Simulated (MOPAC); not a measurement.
Geometry relaxation, with input and output: CH₅FOSSi (part 1 of 3)

CH₅FOSSi, computed with MNDO, closed shell, COSMO solvent water (MOPAC 23.2.5).

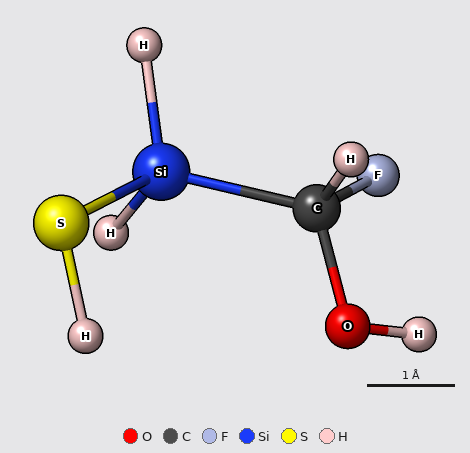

**Figure 1.** The input geometry (ball-and-stick view, seen at a tilt).

### The input (job.mop)
```
GNORM=0.1 CYCLES=200 EPS=78.4 LBFGS MNDO THREADS=1 AUX(PRECISION=6)


O   0.96565 1 -0.02540 1 -0.17491 1
C   2.37303 1 -0.03650 1  0.04295 1
F   2.68891 1  1.27140 1  0.25662 1
Si  3.05153 1 -1.06472 1  1.44402 1
S   2.56711 1 -3.14427 1  1.13800 1
H   0.77587 1  0.90423 1 -0.39196 1
H   2.84740 1 -0.32875 1 -0.89911 1
H   2.47620 1 -0.67414 1  2.76001 1
H   4.53402 1 -0.96352 1  1.52800 1
H   1.23659 1 -2.98136 1  1.16365 1
```

Run as:
```bash
obabel -:"OC(F)[SiH2]S" --gen3d -omop -xk "GNORM=0.1 CYCLES=200 EPS=78.4 LBFGS MNDO THREADS=1 AUX(PRECISION=6)" -O job.mop
mopac job.mop
```

### The program's output
```
MOPAC v23.2.5
MNDO CALCULATION RESULTS

 *  MNDO       - The MNDO Hamiltonian to be used
 *  EPS=78.4   - USE COSMO IMPLICIT SOLVATION MODEL
 *  LBFGS      - USE THE LBFGS GEOMETRY OPTIMIZER
 *  THREADS=1  - MULTI-THREADING NOT USED
 *  CYCLES=    - DO A MAXIMUM OF 200 STEPS
 *  GNORM      - EXIT WHEN GRADIENT NORM DROPS BELOW 0.100
 *  AUX        - OUTPUT AUXILIARY INFORMATION
GNORM=0.1 CYCLES=200 EPS=78.4 LBFGS MNDO THREADS=1 AUX(PRECISION=6)

   ATOM   CHEMICAL          X               Y               Z
  NUMBER   SYMBOL      (ANGSTROMS)     (ANGSTROMS)     (ANGSTROMS)

     1       O          0.96565000  *  -0.02540000  *  -0.17491000  *
     2       C          2.37303000  *  -0.03650000  *   0.04295000  *
     3       F          2.68891000  *   1.27140000  *   0.25662000  *
     4      Si          3.05153000  *  -1.06472000  *   1.44402000  *
     5       S          2.56711000  *  -3.14427000  *   1.13800000  *
     6       H          0.77587000  *   0.90423000  *  -0.39196000  *
     7       H          2.84740000  *  -0.32875000  *  -0.89911000  *
     8       H          2.47620000  *  -0.67414000  *   2.76001000  *
     9       H          4.53402000  *  -0.96352000  *   1.52800000  *
    10       H          1.23659000  *  -2.98136000  *   1.16365000  *

          CARTESIAN COORDINATES

    NO.       ATOM           X           Y           Z

     1         O          0.9657     -0.0254     -0.1749
     2         C          2.3730     -0.0365      0.0430
     3         F          2.6889      1.2714      0.2566
     4        Si          3.0515     -1.0647      1.4440
     5         S          2.5671     -3.1443      1.1380
     6         H          0.7759      0.9042     -0.3920
     7         H          2.8474     -0.3288     -0.8991
     8         H          2.4762     -0.6741      2.7600
     9         H          4.5340     -0.9635      1.5280
    10         H          1.2366     -2.9814      1.1637

           Empirical Formula: C H5 O F Si S  =    10 atoms

      MOLECULAR POINT GROUP   :   C1

      RHF CALCULATION, NO. OF DOUBLY OCCUPIED LEVELS = 16

          Geometry optimization using L-BFGS
 CYCLE:     1 TIME:   0.008 TIME LEFT:  2.00D  GRAD.:   128.836 HEAT: -101.8110
 CYCLE:     2 TIME:   0.008 TIME LEFT:  2.00D  GRAD.:   127.544 HEAT: -101.9757
 CYCLE:     3 TIME:   0.004 TIME LEFT:  2.00D  GRAD.:    49.064 HEAT: -113.5068
 CYCLE:     4 TIME:   0.008 TIME LEFT:  2.00D  GRAD.:   127.633 HEAT: -101.9768
 CYCLE:     5 TIME:   0.004 TIME LEFT:  2.00D  GRAD.:    49.109 HEAT: -113.5080
 CYCLE:     6 TIME:   0.004 TIME LEFT:  2.00D  GRAD.:    35.659 HEAT: -115.0546
 CYCLE:     7 TIME:   0.008 TIME LEFT:  2.00D  GRAD.:    28.928 HEAT: -116.5470
 CYCLE:     8 TIME:   0.004 TIME LEFT:  2.00D  GRAD.:    44.813 HEAT: -117.3223
 CYCLE:     9 TIME:   0.008 TIME LEFT:  2.00D  GRAD.:    28.462 HEAT: -117.8158
 CYCLE:    10 TIME:   0.004 TIME LEFT:  2.00D  GRAD.:    21.454 HEAT: -118.1354
 CYCLE:    11 TIME:   0.004 TIME LEFT:  2.00D  GRAD.:    20.973 HEAT: -118.9039
 CYCLE:    12 TIME:   0.008 TIME LEFT:  2.00D  GRAD.:    29.637 HEAT: -119.6154
 CYCLE:    13 TIME:   0.004 TIME LEFT:  2.00D  GRAD.:    61.696 HEAT: -119.3195
 CYCLE:    14 TIME:   0.008 TIME LEFT:  2.00D  GRAD.:    14.003 HEAT: -120.0894
 CYCLE:    15 TIME:   0.004 TIME LEFT:  2.00D  GRAD.:    20.192 HEAT: -120.1607
 CYCLE:    16 TIME:   0.004 TIME LEFT:  2.00D  GRAD.:    12.207 HEAT: -120.2924
 CYCLE:    17 TIME:   0.008 TIME LEFT:  2.00D  GRAD.:    10.470 HEAT: -120.5242
 CYCLE:    18 TIME:   0.004 TIME LEFT:  2.00D  GRAD.:     8.768 HEAT: -120.7481
 CYCLE:    19 TIME:   0.008 TIME LEFT:  2.00D  GRAD.:    18.442 HEAT: -120.8276
 CYCLE:    20 TIME:   0.004 TIME LEFT:  2.00D  GRAD.:    18.342 HEAT: -120.9891
 CYCLE:    21 TIME:   0.004 TIME LEFT:  2.00D  GRAD.:     7.709 HEAT: -121.0522
 CYCLE:    22 TIME:   0.008 TIME LEFT:  2.00D  GRAD.:     4.930 HEAT: -121.0718
 CYCLE:    23 TIME:   0.004 TIME LEFT:  2.00D  GRAD.:     3.469 HEAT: -121.0962
 CYCLE:    24 TIME:   0.004 TIME LEFT:  2.00D  GRAD.:     5.115 HEAT: -121.1075
 CYCLE:    25 TIME:   0.008 TIME LEFT:  2.00D  GRAD.:     3.492 HEAT: -121.1126
 CYCLE:    26 TIME:   0.004 TIME LEFT:  2.00D  GRAD.:     3.896 HEAT: -121.1282
 CYCLE:    27 TIME:   0.004 TIME LEFT:  2.00D  GRAD.:     5.379 HEAT: -121.1460
 CYCLE:    28 TIME:   0.008 TIME LEFT:  2.00D  GRAD.:     3.211 HEAT: -121.1628
 CYCLE:    29 TIME:   0.004 TIME LEFT:  2.00D  GRAD.:     2.229 HEAT: -121.1711
 CYCLE:    30 TIME:   0.004 TIME LEFT:  2.00D  GRAD.:     2.559 HEAT: -121.1821
 CYCLE:    31 TIME:   0.008 TIME LEFT:  2.00D  GRAD.:     2.720 HEAT: -121.1913
 CYCLE:    32 TIME:   0.004 TIME LEFT:  2.00D  GRAD.:     2.611 HEAT: -121.1909
 CYCLE:    33 TIME:   0.008 TIME LEFT:  2.00D  GRAD.:     1.681 HEAT: -121.1937
 CYCLE:    34 TIME:   0.004 TIME LEFT:  2.00D  GRAD.:     0.999 HEAT: -121.1945
 CYCLE:    35 TIME:   0.004 TIME LEFT:  2.00D  GRAD.:     0.906 HEAT: -121.1970
 CYCLE:    36 TIME:   0.008 TIME LEFT:  2.00D  GRAD.:     1.724 HEAT: -121.1998
 CYCLE:    37 TIME:   0.004 TIME LEFT:  2.00D  GRAD.:     2.253 HEAT: -121.2154
 CYCLE:    38 TIME:   0.008 TIME LEFT:  2.00D  GRAD.:     2.260 HEAT: -121.2060
 CYCLE:    39 TIME:   0.004 TIME LEFT:  2.00D  GRAD.:     1.652 HEAT: -121.2129
 CYCLE:    40 TIME:   0.008 TIME LEFT:  2.00D  GRAD.:     2.186 HEAT: -121.2246
 CYCLE:    41 TIME:   0.004 TIME LEFT:  2.00D  GRAD.:     3.053 HEAT: -121.2288
 CYCLE:    42 TIME:   0.004 TIME LEFT:  2.00D  GRAD.:     2.879 HEAT: -121.2382
 CYCLE:    43 TIME:   0.008 TIME LEFT:  2.00D  GRAD.:     3.197 HEAT: -121.2424
 CYCLE:    44 TIME:   0.004 TIME LEFT:  2.00D  GRAD.:     2.148 HEAT: -121.1885
 CYCLE:    45 TIME:   0.008 TIME LEFT:  2.00D  GRAD.:     2.891 HEAT: -121.1961
 CYCLE:    46 TIME:   0.004 TIME LEFT:  2.00D  GRAD.:     3.265 HEAT: -121.1979
 CYCLE:    47 TIME:   0.004 TIME LEFT:  2.00D  GRAD.:     4.007 HEAT: -121.2060
 CYCLE:    48 TIME:   0.008 TIME LEFT:  2.00D  GRAD.:     2.237 HEAT: -121.2157
 CYCLE:    49 TIME:   0.004 TIME LEFT:  2.00D  GRAD.:     1.686 HEAT: -121.2279
 CYCLE:    50 TIME:   0.004 TIME LEFT:  2.00D  GRAD.:     3.590 HEAT: -121.2420
 CYCLE:    51 TIME:   0.008 TIME LEFT:  2.00D  GRAD.:     2.265 HEAT: -121.2299
 CYCLE:    52 TIME:   0.004 TIME LEFT:  2.00D  GRAD.:     1.759 HEAT: -121.2589
 CYCLE:    53 TIME:   0.008 TIME LEFT:  2.00D  GRAD.:     4.267 HEAT: -121.2847
 CYCLE:    54 TIME:   0.004 TIME LEFT:  2.00D  GRAD.:     4.135 HEAT: -121.2763
 CYCLE:    55 TIME:   0.004 TIME LEFT:  2.00D  GRAD.:     3.058 HEAT: -121.2779
 CYCLE:    56 TIME:   0.008 TIME LEFT:  2.00D  GRAD.:     1.867 HEAT: -121.3053
 CYCLE:    57 TIME:   0.004 TIME LEFT:  2.00D  GRAD.:     2.436 HEAT: -121.2999
 CYCLE:    58 TIME:   0.008 TIME LEFT:  2.00D  GRAD.:     1.560 HEAT: -121.3050
 CYCLE:    59 TIME:   0.004 TIME LEFT:  2.00D  GRAD.:     2.416 HEAT: -121.3039
 CYCLE:    60 TIME:   0.004 TIME LEFT:  2.00D  GRAD.:     1.364 HEAT: -121.3039
 CYCLE:    61 TIME:   0.008 TIME LEFT:  2.00D  GRAD.:     1.058 HEAT: -121.3055
 CYCLE:    62 TIME:   0.004 TIME LEFT:  2.00D  GRAD.:     1.141 HEAT: -121.3133
 CYCLE:    63 TIME:   0.008 TIME LEFT:  2.00D  GRAD.:     2.420 HEAT: -121.3160
 CYCLE:    64 TIME:   0.004 TIME LEFT:  2.00D  GRAD.:     0.539 HEAT: -121.3167
 CYCLE:    65 TIME:   0.004 TIME LEFT:  2.00D  GRAD.:     0.413 HEAT: -121.3169
 CYCLE:    66 TIME:   0.008 TIME LEFT:  2.00D  GRAD.:     0.422 HEAT: -121.3197
 CYCLE:    67 TIME:   0.004 TIME LEFT:  2.00D  GRAD.:     0.899 HEAT: -121.3314
 CYCLE:    68 TIME:   0.004 TIME LEFT:  2.00D  GRAD.:     0.408 HEAT: -121.3307
 CYCLE:    69 TIME:   0.008 TIME LEFT:  2.00D  GRAD.:     0.305 HEAT: -121.3300
 CYCLE:    70 TIME:   0.004 TIME LEFT:  2.00D  GRAD.:     0.469 HEAT: -121.3271
 CYCLE:    71 TIME:   0.004 TIME LEFT:  2.00D  GRAD.:     0.246 HEAT: -121.3268
 CYCLE:    72 TIME:   0.008 TIME LEFT:  2.00D  GRAD.:     0.222 HEAT: -121.3262
 CYCLE:    73 TIME:   0.004 TIME LEFT:  2.00D  GRAD.:     0.287 HEAT: -121.3250
 CYCLE:    74 TIME:   0.008 TIME LEFT:  2.00D  GRAD.:     0.253 HEAT: -121.3236
 CYCLE:    75 TIME:   0.004 TIME LEFT:  2.00D  GRAD.:     0.575 HEAT: -121.3219
 CYCLE:    76 TIME:   0.004 TIME LEFT:  2.00D  GRAD.:     0.786 HEAT: -121.3242
 CYCLE:    77 TIME:   0.008 TIME LEFT:  2.00D  GRAD.:     0.281 HEAT: -121.3251
 CYCLE:    78 TIME:   0.004 TIME LEFT:  2.00D  GRAD.:     0.270 HEAT: -121.3173
 CYCLE:    79 TIME:   0.004 TIME LEFT:  2.00D  GRAD.:     0.430 HEAT: -121.3177
 CYCLE:    80 TIME:   0.008 TIME LEFT:  2.00D  GRAD.:     0.647 HEAT: -121.3171
 CYCLE:    81 TIME:   0.004 TIME LEFT:  2.00D  GRAD.:     0.846 HEAT: -121.3166
 CYCLE:    82 TIME:   0.008 TIME LEFT:  2.00D  GRAD.:     0.894 HEAT: -121.3152
 CYCLE:    83 TIME:   0.004 TIME LEFT:  2.00D  GRAD.:     0.979 HEAT: -121.3227
 CYCLE:    84 TIME:   0.004 TIME LEFT:  2.00D  GRAD.:     1.454 HEAT: -121.3211
 CYCLE:    85 TIME:   0.008 TIME LEFT:  2.00D  GRAD.:     1.506 HEAT: -121.3127
 CYCLE:    86 TIME:   0.004 TIME LEFT:  2.00D  GRAD.:     1.648 HEAT: -121.3083
 CYCLE:    87 TIME:   0.008 TIME LEFT:  2.00D  GRAD.:     1.821 HEAT: -121.2874
 CYCLE:    88 TIME:   0.004 TIME LEFT:  2.00D  GRAD.:     1.972 HEAT: -121.2858
 CYCLE:    89 TIME:   0.004 TIME LEFT:  2.00D  GRAD.:     1.920 HEAT: -121.2791
 CYCLE:    90 TIME:   0.008 TIME LEFT:  2.00D  GRAD.:     1.802 HEAT: -121.2754
 CYCLE:    91 TIME:   0.004 TIME LEFT:  2.00D  GRAD.:     3.330 HEAT: -121.2635
 CYCLE:    92 TIME:   0.004 TIME LEFT:  2.00D  GRAD.:     2.116 HEAT: -121.2821
 CYCLE:    93 TIME:   0.008 TIME LEFT:  2.00D  GRAD.:     1.775 HEAT: -121.2902
 CYCLE:    94 TIME:   0.008 TIME LEFT:  2.00D  GRAD.:     6.187 HEAT: -121.2700
 CYCLE:    95 TIME:   0.004 TIME LEFT:  2.00D  GRAD.:    16.006 HEAT: -121.2046
 CYCLE:    96 TIME:   0.004 TIME LEFT:  2.00D  GRAD.:     7.084 HEAT: -121.3035
 CYCLE:    97 TIME:   0.008 TIME LEFT:  2.00D  GRAD.:     5.738 HEAT: -121.3268

           HEAT OF FORMATION IS ESSENTIALLY STATIONARY

          CURRENT BEST VALUE OF HEAT OF FORMATION =   -121.331377

 GNORM=0.1 CYCLES=200 EPS=78.4 LBFGS MNDO THREADS=1 AUX(PRECISION=6)

  O     1.06940012 +1   0.17663988 +1   0.06827787 +1
  C     2.46363548 +1   0.14329475 +1   0.10821081 +1
  F     2.88331110 +1   1.42673377 +1   0.30992905 +1
 Si     2.99471885 +1  -1.06229965 +1   1.43476466 +1
  S     2.37608585 +1  -2.96001738 +1   0.89871507 +1
  H     0.72225044 +1   0.54184275 +1  -0.73611660 +1
  H     2.88869008 +1  -0.19756250 +1  -0.88655407 +1
  H     2.45093897 +1  -0.74071150 +1   2.64986892 +1
  H     4.36413734 +1  -1.12005909 +1   1.46032193 +1
  H     1.30314178 +1  -3.25089102 +1   1.55985236 +1

 -------------------------------------------------------------------------------
 GNORM=0.1 CYCLES=200 EPS=78.4 LBFGS MNDO THREADS=1 AUX(PRECISION=6)

     HERBERTS TEST WAS SATISFIED IN BFGS
     SCF FIELD WAS ACHIEVED

                              MNDO CALCULATION

          FINAL HEAT OF FORMATION =       -121.33138 KCAL/MOL =    -507.65048 KJ/MOL
          VAN DER WAALS AREA      =        133.69 SQUARE ANGSTROMS

          DIELECTRIC ENERGY       =         -0.42046 EV
          COSMO AREA              =        133.69 SQUARE ANGSTROMS
          COSMO VOLUME            =        127.54 CUBIC ANGSTROMS

          GRADIENT NORM           =          0.89900          =       0.28429 PER ATOM
          IONIZATION POTENTIAL    =         10.245095 EV
          HOMO LUMO ENERGIES (EV) =        -10.245  0.639
          NO. OF FILLED LEVELS    =         16
          MOLECULAR WEIGHT        =        112.1938         POINT GROUP:  C1

          MOLECULAR DIMENSIONS (Angstroms)

            Atom       Atom       Distance
            H    10    F     3     5.09308
            H     9    H     6     4.46929
            H     7    H     8     3.02085

          SCF CALCULATIONS        =        100

          WALL-CLOCK TIME         =      0.547 SECONDS
          COMPUTATION TIME        =      0.545 SECONDS

   ATOM   CHEMICAL          X               Y               Z
  NUMBER   SYMBOL      (ANGSTROMS)     (ANGSTROMS)     (ANGSTROMS)

     1       O          1.06940012  *   0.17663988  *   0.06827787  *
     2       C          2.46363548  *   0.14329475  *   0.10821081  *
     3       F          2.88331110  *   1.42673377  *   0.30992905  *
     4      Si          2.99471885  *  -1.06229965  *   1.43476466  *
     5       S          2.37608585  *  -2.96001738  *   0.89871507  *
     6       H          0.72225044  *   0.54184275  *  -0.73611660  *
     7       H          2.88869008  *  -0.19756250  *  -0.88655407  *
     8       H          2.45093897  *  -0.74071150  *   2.64986892  *
     9       H          4.36413734  *  -1.12005909  *   1.46032193  *
    10       H          1.30314178  *  -3.25089102  *   1.55985236  *

                             CARTESIAN COORDINATES

   1    O        1.069400122     0.176639877     0.068277868
   2    C        2.463635481     0.143294749     0.108210813
   3    F        2.883311098     1.426733769     0.309929048
   4   Si        2.994718849    -1.062299647     1.434764659
   5    S        2.376085846    -2.960017376     0.898715075
   6    H        0.722250440     0.541842747    -0.736116599
   7    H        2.888690077    -0.197562499    -0.886554069
   8    H        2.450938970    -0.740711504     2.649868918
   9    H        4.364137337    -1.120059090     1.460321930
  10    H        1.303141779    -3.250891024     1.559852359

           Empirical Formula: C H5 O F Si S  =    10 atoms

      MOLECULAR POINT GROUP   :   C1

                  EIGENVALUES
 -46.99445 -40.41101 -26.80993 -22.65560 -19.50968 -18.75446 -17.82266 -16.35881
 -15.54837 -14.22497 -13.91885 -12.71070 -12.52039 -11.56636 -11.20804 -10.24509
   0.63868   1.52167   1.78566   2.32678   2.73807   3.61869   4.21124   4.78671
   6.48272

              NET ATOMIC CHARGES AND DIPOLE CONTRIBUTIONS

  ATOM NO.   TYPE          CHARGE      No. of ELECS.   s-Pop       p-Pop
    1          O          -0.366628        6.3666     1.81794     4.54868
    2          C          -0.024294        4.0243     1.28701     2.73728
    3          F          -0.279646        7.2796     1.89187     5.38777
    4         Si           1.492073        2.5079     1.01592     1.49201
    5          S          -0.488738        6.4887     1.81454     4.67420
    6          H           0.215291        0.7847     0.78471
    7          H           0.029008        0.9710     0.97099
    8          H          -0.325749        1.3257     1.32575
    9          H          -0.326192        1.3262     1.32619
   10          H           0.074876        0.9251     0.92512
 DIPOLE           X         Y         Z       TOTAL
 POINT-CHG.     0.787    -0.631     0.866     1.329
 HYBRID        -1.124     1.134    -0.333     1.631
 SUM           -0.337     0.503     0.532     0.806

          ATOMIC ORBITAL ELECTRON POPULATIONS

     Atom    s        px        py        pz
    1  O   1.81794   1.21552   1.85865   1.47452
    2  C   1.28701   0.80379   0.82183   1.11167
    3  F   1.89187   1.91825   1.49822   1.97130
    4 Si   1.01592   0.52114   0.46661   0.50426
    5  S   1.81454   1.41137   1.54037   1.72246
    6  H   0.78471
    7  H   0.97099
    8  H   1.32575
    9  H   1.32619
   10  H   0.92512

 *                    *
 * JOB ENDED NORMALLY *
 *                    *

 TOTAL JOB TIME:             0.55 SECONDS

 == MOPAC DONE ==
```

### Trajectory as extended XYZ (Å, eV, eV/Å), 47 of the 97 frames kept, from step=0 to step=96
```
10
Properties=species:S:1:pos:R:3:forces:R:3 step=0 energy=-4.41494
O     0.9657   -0.0254   -0.1749    1.2227   1.3456   0.3136
C     2.3730   -0.0365    0.0430   -1.0546   0.3601   0.9206
F     2.6889    1.2714    0.2566    0.6670   0.4959   0.2711
Si    3.0515   -1.0647    1.4440    0.8479  -0.7896   1.7124
S     2.5671   -3.1443    1.1380   -1.2379   1.8594   0.2228
H     0.7759    0.9042   -0.3920   -1.1298  -1.3654  -0.1261
H     2.8474   -0.3287   -0.8991    0.7297  -0.6678  -1.1921
H     2.4762   -0.6741    2.7600    0.6667  -0.5134  -1.8049
H     4.5340   -0.9635    1.5280   -2.0062  -0.1563  -0.2609
H     1.2366   -2.9814    1.1637    1.2944  -0.5684  -0.0566
10
Properties=species:S:1:pos:R:3:forces:R:3 step=2 energy=-4.92212
O     0.9925   -0.0027   -0.1559    0.1401  -0.1059   0.4950
C     2.3753   -0.0222    0.0632    0.6818   0.1581   0.0087
F     2.7184    1.2849    0.2680    0.5179  -0.0010   0.1110
Si    3.0758   -1.0886    1.4996   -0.4480   0.2257  -0.5804
S     2.5368   -3.0723    1.1472    0.9196   0.4950   0.0592
H     0.7243    0.8752   -0.4045   -0.6441  -0.2815  -0.2524
H     2.8654   -0.3490   -0.9204    0.0200  -0.0509   0.4038
H     2.5030   -0.6949    2.6905    0.0724  -0.0761  -0.1670
H     4.4552   -0.9708    1.5179   -0.3422  -0.1340  -0.0731
H     1.2697   -3.0025    1.1617   -0.9175  -0.2293  -0.0050
10
Properties=species:S:1:pos:R:3:forces:R:3 step=4 energy=-4.92217
O     0.9926   -0.0027   -0.1559    0.1354  -0.1058   0.4944
C     2.3752   -0.0221    0.0632    0.6862   0.1571   0.0090
F     2.7185    1.2849    0.2680    0.5179  -0.0004   0.1111
Si    3.0758   -1.0887    1.4996   -0.4487   0.2263  -0.5817
S     2.5367   -3.0723    1.1472    0.9208   0.4944   0.0592
H     0.7242    0.8751   -0.4045   -0.6434  -0.2818  -0.2522
H     2.8654   -0.3491   -0.9204    0.0198  -0.0506   0.4043
H     2.5030   -0.6949    2.6905    0.0720  -0.0759  -0.1661
H     4.4551   -0.9708    1.5179   -0.3413  -0.1340  -0.0730
H     1.2697   -3.0025    1.1617   -0.9187  -0.2292  -0.0050
10
Properties=species:S:1:pos:R:3:forces:R:3 step=6 energy=-5.05396
O     1.0158    0.0000   -0.1124   -0.1618   0.1960   0.3044
C     2.4059   -0.0029    0.0706   -0.0547   0.2247  -0.1503
F     2.7665    1.2937    0.2783    0.3408   0.2054  -0.0786
Si    3.0540   -1.0749    1.4755   -0.1662   0.3737  -0.2589
S     2.5521   -3.0238    1.1518   -0.3884  -0.3147  -0.1159
H     0.6683    0.8384   -0.4249    0.1439  -0.6370   0.0010
H     2.8767   -0.3591   -0.9046    0.0914   0.1019   0.1585
H     2.5121   -0.7038    2.6636   -0.1648   0.1182   0.2254
H     4.4134   -0.9821    1.5089    0.1644  -0.0697  -0.0806
H     1.2513   -3.0285    1.1603    0.1954  -0.1984  -0.0051
10
Properties=species:S:1:pos:R:3:forces:R:3 step=8 energy=-5.10898
O     1.0322    0.0032   -0.0464   -0.4045   0.4201   0.1066
C     2.4195    0.0346    0.0666    0.2624  -0.0653   0.1677
F     2.8278    1.3157    0.2763   -0.1204   0.2965  -0.2998
Si    3.0269   -1.0407    1.4448    0.1841  -0.2992   0.4531
S     2.5399   -3.0117    1.1453   -0.2041  -0.1342  -0.1330
H     0.6329    0.7741   -0.4482    0.2945  -0.4282  -0.0265
H     2.8926   -0.3572   -0.8842   -0.0140   0.2307  -0.2405
H     2.5057   -0.7004    2.6595   -0.1469   0.1426   0.0747
H     4.3936   -0.9964    1.4947    0.0906  -0.0220  -0.1034
H     1.2453   -3.0643    1.1590    0.0583  -0.1411   0.0010
```
